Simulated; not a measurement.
Atomic radon (Rn) in the configuration [Xe] 4f14 5d10 6s2 6p6. Computed with the in-house radial solver: scalar-relativistic Kohn-Sham, LDA (Slater exchange, Perdew-Wang correlation), spin-polarised, spherical densities, point nucleus.

```
Z 86
configuration [Xe] 4f14 5d10 6s1 6s1 6p6
relativity scalar-relativistic
functional lda,pw
spin polarised
nucleus point
c 137.035999084
```

Wanted: the number of electrons inside radius r (solid) and the radial density 4πr²ρ (dashed).

The count levels off at 86 electrons. Half of them lie within 0.358 bohr, 90 % within 1.47 bohr and 99 % within 3.46 bohr. The radial density has minima at 0.0192, 0.0824 and 0.233 bohr, where the count stands at 1.9, 10.9 and 30.2; these part the shells that the density resolves.

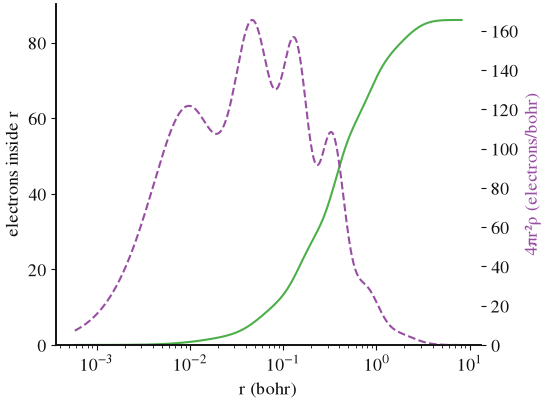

Cost: the run behind this took 0.31 s of wall time on one thread (processor not recorded).
